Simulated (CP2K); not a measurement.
**AlGeH4F (SMILES [F][AlH][GeH3]) at 3 levels**

We compute a comparison of 3 runs (BLYP-D3(BJ)/DZVP-MOLOPT-SR-GTH, PBE/DZVP-MOLOPT-SR-GTH, PBE0/TZV2P-MOLOPT-PBE0-GTH) of AlGeH4F. 

The calculation is run with CP2K 2026.2.

### Step 1. The system as given

AlGeH4F has 7 atoms, charge 0, and is taken as a singlet. As SMILES, `[F][AlH][GeH3]`. The shape is that of a PBE0-D4/def2-TZVP optimisation.

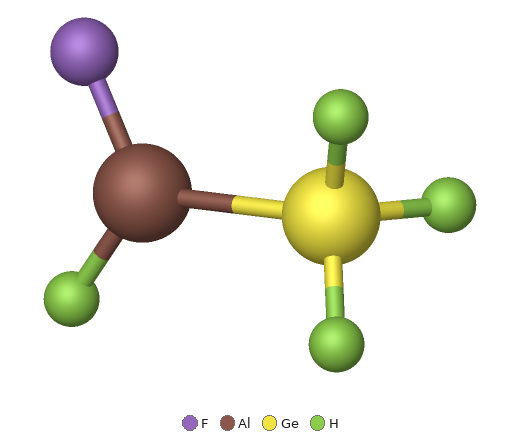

The structure, seen from a chosen angle (fluorine purple, aluminium brown, germanium yellow, hydrogen green).

### Step 2. The energy at BLYP-D3(BJ)/DZVP-MOLOPT-SR-GTH (core potential) (run 1)

molecule.xyz

```xyz
7

F     -2.002000    -1.487800     0.716500
Al    -0.491500    -1.327100     0.066600
Ge     0.428200     0.960300    -0.065100
H      0.204000    -2.659900    -0.422600
H      0.095700     1.599200    -1.428000
H     -0.136400     1.887000     1.024800
H      1.963300     0.960200     0.062300
```

run.inp

```
&GLOBAL
  PROJECT run
  RUN_TYPE ENERGY
  PRINT_LEVEL MEDIUM
&END GLOBAL
&FORCE_EVAL
  METHOD QS
  &DFT
    BASIS_SET_FILE_NAME BASIS_MOLOPT
    POTENTIAL_FILE_NAME GTH_POTENTIALS
    &QS
      METHOD GPW
      EPS_DEFAULT 1.0E-10
    &END QS
    # real-space grids
    &MGRID
      CUTOFF 400
      REL_CUTOFF 50
      NGRIDS 4
    &END MGRID
    # isolated system
    &POISSON
      PERIODIC NONE
      POISSON_SOLVER WAVELET
    &END POISSON
    &SCF
      SCF_GUESS ATOMIC
      EPS_SCF 1.0E-06
      MAX_SCF 40
      &OT
        MINIMIZER CG
        PRECONDITIONER FULL_ALL
      &END OT
      &OUTER_SCF
        EPS_SCF 1.0E-06
        MAX_SCF 8
      &END OUTER_SCF
    &END SCF
    # functional
    &XC
      &XC_FUNCTIONAL BLYP
      &END XC_FUNCTIONAL
      &VDW_POTENTIAL
        POTENTIAL_TYPE PAIR_POTENTIAL
        &PAIR_POTENTIAL
          TYPE DFTD3(BJ)
          PARAMETER_FILE_NAME dftd3.dat
          REFERENCE_FUNCTIONAL BLYP
          R_CUTOFF 15
        &END PAIR_POTENTIAL
      &END VDW_POTENTIAL
    &END XC
    &PRINT
      &MOMENTS
        PERIODIC F
        REFERENCE COM
        MAX_MOMENT 1
      &END MOMENTS
      &MO_CUBES
        NLUMO 3
        NHOMO -1
        WRITE_CUBE F
      &END MO_CUBES
      &HIRSHFELD OFF
      &END HIRSHFELD
    &END PRINT
  &END DFT
  &SUBSYS
    &CELL
      ABC 14.5 14.5 14.5
      PERIODIC NONE
    &END CELL
    &TOPOLOGY
      COORD_FILE_NAME molecule.xyz
      COORD_FILE_FORMAT XYZ
      &CENTER_COORDINATES
      &END CENTER_COORDINATES
    &END TOPOLOGY
    &KIND F
      BASIS_SET DZVP-MOLOPT-SR-GTH-q7
      POTENTIAL GTH-BLYP-q7
    &END KIND
    &KIND Al
      BASIS_SET DZVP-MOLOPT-SR-GTH-q3
      POTENTIAL GTH-BLYP-q3
    &END KIND
    &KIND Ge
      BASIS_SET DZVP-MOLOPT-SR-GTH-q4
      POTENTIAL GTH-BLYP-q4
    &END KIND
    &KIND H
      BASIS_SET DZVP-MOLOPT-SR-GTH-q1
      POTENTIAL GTH-BLYP-q1
    &END KIND
  &END SUBSYS
&END FORCE_EVAL
```

Run with:

```
$ OMP_NUM_THREADS=1 cp2k.psmp -i run.inp -o run.out
```

Standard output:

```text
CP2K| version string:                                       CP2K version 2026.2
[...]
 GLOBAL| Method name                                                        CP2K
[...]
 GLOBAL| Run type                                                         ENERGY
[...]
 DFT| Spin restricted Kohn-Sham (RKS) calculation                            RKS
 DFT| Multiplicity                                                             1
[...]
 DFT| Charge                                                                   0
[...]
 FUNCTIONAL| BECKE88:
 FUNCTIONAL| LYP:
[...]
 QS| Method:                                                                 GPW
[...]
 QS| Density cutoff [a.u.]:                                                200.0
[...]
 QS| Relative density cutoff [a.u.]:                                        25.0
[...]
                             - Atoms:                                          7
[...]
                             - Spherical basis functions:                     59
[...]
 Number of electrons:                                                         18
[...]
     1 OT CG       0.15E+00    9.0     0.14029571       -31.4107738736 -3.14E+01
[...]
    24 OT CG       0.10E+00    6.9     0.00000069       -32.5673099818 -3.90E-11
  *** SCF run converged in    24 steps ***
[...]
  Overlap energy of the core charge distribution:               0.00000179225536
  Self energy of the core charge distribution:                -84.28224073561769
  Core Hamiltonian energy:                                     23.38382847511203
  Hartree energy:                                              36.31981560101749
  Exchange-correlation energy:                                 -7.97997854995893
  Dispersion energy:                                           -0.00873656457978
  Total energy:                                               -32.56730998177153
[...]
                     Mulliken Population Analysis
 #  Atom  Element  Kind  Atomic population                           Net charge
       1     F        1          7.429038                             -0.429038
       2     Al       2          2.574875                              0.425125
       3     Ge       3          4.208937                             -0.208937
       4     H        4          0.952305                              0.047695
       5     H        4          0.945654                              0.054346
       6     H        4          0.942306                              0.057694
       7     H        4          0.946885                              0.053115
 # Total charge                             18.000000                 -0.000000
[...]
  Dipole moment [Debye]
    X=  0.1372919E+01 Y=  0.1984443E+00 Z= -0.5540574E+00  Total=      1.4937422
[...]
 HOMO - LUMO gap [eV] :    4.353685
 ENERGY| Total FORCE_EVAL ( QS ) energy [hartree]            -32.567309981771530
[...]
```

It took 4.7 min on 1 thread of Intel Xeon Platinum 8223CL at 3.00GHz (Skylake/Cascade Lake), shared host; peak memory 2.1 GiB.

### Step 3. A single-point energy at PBE/DZVP-MOLOPT-SR-GTH (core potential) (run 2)

gas.inp

```
&GLOBAL
    PROJECT_NAME gas
    RUN_TYPE ENERGY
    PRINT_LEVEL MEDIUM
&END GLOBAL

&FORCE_EVAL
    METHOD QUICKSTEP
    &DFT
        BASIS_SET_FILE_NAME BASIS_MOLOPT
        POTENTIAL_FILE_NAME GTH_POTENTIALS
        # Quickstep
        &QS
            METHOD GPW
            EPS_DEFAULT 1.0E-10
        &END QS
        # plane-wave cutoff in Ry
        &MGRID
            CUTOFF 400
            REL_CUTOFF 50
            NGRIDS 4
        &END MGRID
        # isolated system
        &POISSON
            PERIODIC NONE
            POISSON_SOLVER WAVELET
        &END POISSON
        # SCF settings
        &SCF
            SCF_GUESS ATOMIC
            EPS_SCF 1.0E-06
            MAX_SCF 80
            ADDED_MOS 3
            &DIAGONALIZATION
                ALGORITHM STANDARD
            &END DIAGONALIZATION
            &MIXING
                METHOD BROYDEN_MIXING
                ALPHA 0.4
                NBUFFER 4
            &END MIXING
        &END SCF
        # exchange and correlation
        &XC
            &XC_FUNCTIONAL PBE
            &END XC_FUNCTIONAL
        &END XC
        # extra output
        &PRINT
            &MOMENTS
                PERIODIC F
                REFERENCE COM
                MAX_MOMENT 1
            &END MOMENTS
            &MO ON
                ENERGIES T
                OCCUPATION_NUMBERS T
                NDIGITS 6
                &EACH
                    QS_SCF 0
                &END EACH
                ADD_LAST NUMERIC
            &END MO
            &HIRSHFELD OFF
            &END HIRSHFELD
        &END PRINT
    &END DFT
    # atoms, cell and kinds
    &SUBSYS
        # vacuum box
        &CELL
            ABC 14.5 14.5 14.5
            PERIODIC NONE
        &END CELL
        &COORD
            SCALED T
            F    0.36326552   0.42404483   0.56331724
            Al   0.46743793   0.43512759   0.51849655
            Ge   0.53086552   0.59287931   0.50941379
            H    0.51540345   0.34321034   0.48475862
            H    0.50793448   0.63694138   0.41542069
            H    0.49192759   0.65678966   0.58457931
            H    0.63673448   0.59287241   0.51820000
        &END COORD
        &KIND F
            BASIS_SET DZVP-MOLOPT-SR-GTH-q7
            POTENTIAL GTH-PBE-q7
        &END KIND
        &KIND Al
            BASIS_SET DZVP-MOLOPT-SR-GTH-q3
            POTENTIAL GTH-PBE-q3
        &END KIND
        &KIND Ge
            BASIS_SET DZVP-MOLOPT-SR-GTH-q4
            POTENTIAL GTH-PBE-q4
        &END KIND
        &KIND H
            BASIS_SET DZVP-MOLOPT-SR-GTH-q1
            POTENTIAL GTH-PBE-q1
        &END KIND
    &END SUBSYS
&END FORCE_EVAL
```

Run with:

```
$ OMP_NUM_THREADS=1 cp2k.psmp gas.inp > gas.out
```

Standard output:

```text
CP2K| version string:                                       CP2K version 2026.2
[...]
 GLOBAL| Method name                                                        CP2K
[...]
 GLOBAL| Run type                                                         ENERGY
[...]
 DFT| Spin restricted Kohn-Sham (RKS) calculation                            RKS
 DFT| Multiplicity                                                             1
[...]
 DFT| Charge                                                                   0
[...]
 FUNCTIONAL| PBE:
 QS| Method:                                                                 GPW
[...]
 QS| Density cutoff [a.u.]:                                                200.0
[...]
 QS| Relative density cutoff [a.u.]:                                        25.0
[...]
                             - Atoms:                                          7
[...]
                             - Spherical basis functions:                     59
[...]
 Number of electrons:                                                         18
[...]
     1 NoMix/Diag. 0.40E+00    9.0     0.93096620       -31.9258439345 -3.19E+01
[...]
    21 Broy./Diag. 0.40E+00    8.4     0.00000057       -32.5799687262  7.56E-06
  *** SCF run converged in    21 steps ***
[...]
  Overlap energy of the core charge distribution:               0.00000179235112
  Self energy of the core charge distribution:                -83.95458859402548
  Core Hamiltonian energy:                                     23.30149122294716
  Hartree energy:                                              36.06983071566505
  Exchange-correlation energy:                                 -7.99670386309691
  Total energy:                                               -32.57996872615905
[...]
                     Mulliken Population Analysis
 #  Atom  Element  Kind  Atomic population                           Net charge
       1     F        1          7.413196                             -0.413196
       2     Al       2          2.571562                              0.428438
       3     Ge       3          4.322371                             -0.322371
       4     H        4          0.931502                              0.068498
       5     H        4          0.921032                              0.078968
       6     H        4          0.917903                              0.082097
       7     H        4          0.922433                              0.077567
 # Total charge                             18.000000                  0.000000
[...]
  Dipole moment [Debye]
    X=  0.1381059E+01 Y=  0.2161051E+00 Z= -0.5623823E+00  Total=      1.5067514
 ENERGY| Total FORCE_EVAL ( QS ) energy [hartree]            -32.579968726159052
[...]
```

It took 3.1 min on 1 thread of Intel Xeon Platinum 8223CL at 3.00GHz (Skylake/Cascade Lake), shared host; peak memory 3.1 GiB.

### Step 4. The energy at PBE0/TZV2P-MOLOPT-PBE0-GTH (core potential) (run 3)

molecule.xyz is that of step 2.

qs.inp

```
&GLOBAL
 PROJECT_NAME qs
 RUN_TYPE ENERGY
 PRINT_LEVEL MEDIUM
&END GLOBAL

&FORCE_EVAL
 METHOD QUICKSTEP
 &DFT
  BASIS_SET_FILE_NAME BASIS_MOLOPT_UZH
  BASIS_SET_FILE_NAME BASIS_ADMM_UZH
  POTENTIAL_FILE_NAME POTENTIAL_UZH
  CHARGE 0
  MULTIPLICITY 1
  &QS
   METHOD GPW
   EPS_DEFAULT 1.0E-10
  &END QS
  &MGRID
   CUTOFF 400
   REL_CUTOFF 50
   NGRIDS 4
  &END MGRID
  &POISSON
   PERIODIC NONE
   POISSON_SOLVER WAVELET
  &END POISSON
  &SCF
   SCF_GUESS ATOMIC
   EPS_SCF 1.0E-06
   MAX_SCF 100
   ADDED_MOS 5
   &DIAGONALIZATION
    ALGORITHM STANDARD
   &END DIAGONALIZATION
   &MIXING
    METHOD DIRECT_P_MIXING
    ALPHA 0.4
   &END MIXING
  &END SCF
  &XC
   &XC_FUNCTIONAL
    &PBE
     SCALE_X 0.75
     SCALE_C 1.0
    &END PBE
   &END XC_FUNCTIONAL
   &HF
    FRACTION 0.25
    &SCREENING
     EPS_SCHWARZ 1.0E-09
     SCREEN_ON_INITIAL_P F
    &END SCREENING
    &INTERACTION_POTENTIAL
     POTENTIAL_TYPE COULOMB
    &END INTERACTION_POTENTIAL
    &MEMORY
     MAX_MEMORY 1050
    &END MEMORY
   &END HF
  &END XC
  &AUXILIARY_DENSITY_MATRIX_METHOD
   ADMM_TYPE ADMMS
   EXCH_CORRECTION_FUNC PBEX
  &END AUXILIARY_DENSITY_MATRIX_METHOD
  &PRINT
   &MOMENTS
    PERIODIC F
    REFERENCE COM
    MAX_MOMENT 1
   &END MOMENTS
   &MO ON
    ENERGIES T
    OCCUPATION_NUMBERS T
    NDIGITS 6
    &EACH
     QS_SCF 0
    &END EACH
    ADD_LAST NUMERIC
   &END MO
   &HIRSHFELD OFF
   &END HIRSHFELD
  &END PRINT
 &END DFT
 &SUBSYS
  &CELL
   ABC [angstrom] 14.5 14.5 14.5
   PERIODIC NONE
  &END CELL
  &TOPOLOGY
   COORD_FILE_NAME molecule.xyz
   COORD_FILE_FORMAT XYZ
   &CENTER_COORDINATES
   &END CENTER_COORDINATES
  &END TOPOLOGY
  &KIND F
   BASIS_SET ORB TZV2P-MOLOPT-PBE0-GTH-q7
   BASIS_SET AUX_FIT admm-tzp-q7
   POTENTIAL GTH-PBE0-q7
  &END KIND
  &KIND Al
   BASIS_SET ORB TZV2P-MOLOPT-PBE0-GTH-q3
   BASIS_SET AUX_FIT admm-tzp-q3
   POTENTIAL GTH-PBE0-q3
  &END KIND
  &KIND Ge
   BASIS_SET ORB TZV2P-MOLOPT-PBE0-GTH-q4
   BASIS_SET AUX_FIT admm-tzp-q4
   POTENTIAL GTH-PBE0-q4
  &END KIND
  &KIND H
   BASIS_SET ORB TZV2P-MOLOPT-PBE0-GTH-q1
   BASIS_SET AUX_FIT admm-tzp-q1
   POTENTIAL GTH-PBE0-q1
  &END KIND
 &END SUBSYS
&END FORCE_EVAL
```

Run with:

```
$ OMP_NUM_THREADS=1 cp2k.psmp -i qs.inp -o qs.out
```

Standard output:

```text
CP2K| version string:                                       CP2K version 2026.2
[...]
 GLOBAL| Method name                                                        CP2K
[...]
 GLOBAL| Run type                                                         ENERGY
[...]
 DFT| Spin restricted Kohn-Sham (RKS) calculation                            RKS
 DFT| Multiplicity                                                             1
[...]
 DFT| Charge                                                                   0
[...]
 FUNCTIONAL| PBE:
 QS| Method:                                                                 GPW
[...]
 QS| Density cutoff [a.u.]:                                                200.0
[...]
 QS| Relative density cutoff [a.u.]:                                        25.0
[...]
                             - Atoms:                                          7
[...]
                             - Spherical basis functions:                    143
[...]
 Number of electrons:                                                         18
[...]
     1 P_Mix/Diag. 0.40E+00   15.4     1.78310690       -31.1277934876 -3.11E+01
[...]
    14 DIIS/Diag.  0.36E-05   11.7     0.00000084       -32.5643578810 -5.38E-11
  *** SCF run converged in    14 steps ***
[...]
  Overlap energy of the core charge distribution:               0.00000131665933
  Self energy of the core charge distribution:                -85.19724271439527
  Core Hamiltonian energy:                                     23.20518631201477
  Hartree energy:                                              37.38984429317223
  Exchange-correlation energy:                                 -6.12973771096768
  Hartree-Fock Exchange energy:                                -1.83240937747620
  Total energy:                                               -32.56435788099281
[...]
                     Mulliken Population Analysis
 #  Atom  Element  Kind  Atomic population                           Net charge
       1     F        1          7.481504                             -0.481504
       2     Al       2          2.171966                              0.828034
       3     Ge       3          4.250462                             -0.250462
       4     H        4          1.071977                             -0.071977
       5     H        4          1.009209                             -0.009209
       6     H        4          1.007038                             -0.007038
       7     H        4          1.007845                             -0.007845
 # Total charge                             18.000000                  0.000000
[...]
  Dipole moment [Debye]
    X=  0.1231026E+01 Y=  0.1101970E+00 Z= -0.4908857E+00  Total=      1.3298637
 ENERGY| Total FORCE_EVAL ( QS ) energy [hartree]            -32.564357880992809
[...]
```

It took 2.9 min on 1 thread of Intel Xeon Platinum 8223CL at 3.00GHz (Skylake/Cascade Lake), shared host; peak memory 2.4 GiB.

### Step 5. The series

```
run                                            level  core potential  iteration cap  energy (Eh)  dipole moment (D)  HOMO energy (eV)  LUMO energy (eV)  wall time
  1  BLYP-D3(BJ)/DZVP-MOLOPT-SR-GTH (core potential)        GTH-BLYP             40   -32.567310               1.49             -6.37             -2.02    4.7 min
  2          PBE/DZVP-MOLOPT-SR-GTH (core potential)         GTH-PBE             80   -32.579969               1.51             -6.50             -2.22    3.1 min
  3      PBE0/TZV2P-MOLOPT-PBE0-GTH (core potential)        GTH-PBE0            100   -32.564358               1.33             -7.86             -1.73    2.9 min
```

### Step 6. Summary of results

| quantity | value |
| --- | --- |
| run 3: total energy | -32.56436 Eh |
| run 3: dipole moment | 1.33 D |
| run 3: HOMO energy | -7.86 eV |
| run 3: LUMO energy | -1.73 eV |
| run 3: HOMO–LUMO gap | 6.13 eV |

What this shows: The dipole moment (its size) runs from 1.33 D (PBE0/TZV2P-MOLOPT-PBE0-GTH) to 1.51 D (PBE/DZVP-MOLOPT-SR-GTH). The two ends differ in method and basis. The HOMO–LUMO gap runs from 4.28 eV (PBE/DZVP-MOLOPT-SR-GTH) to 6.13 eV (PBE0/TZV2P-MOLOPT-PBE0-GTH). Totals of different functionals can't be ranked against each other. All runs together took 11 min, the longest 4.7 min.
